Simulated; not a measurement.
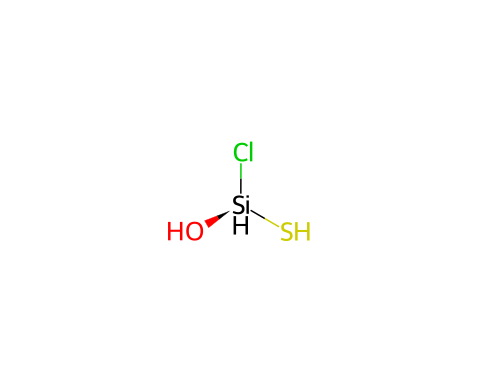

Simulated data, not a measurement (program: the program).

2D structure.

> Transcribe the drawing into SMILES.

O[Si@H](S)Cl

> What is the molecular formula?

ClH3OSSi.

> An optimisation with PBE-D4/def2-SVP gave a structure of which point group?

C1.

The run behind this (7 atoms in its input) took 16 s (wall time) on 2 threads of Arm Neoverse V1. The host was shared, and the program was a development build.
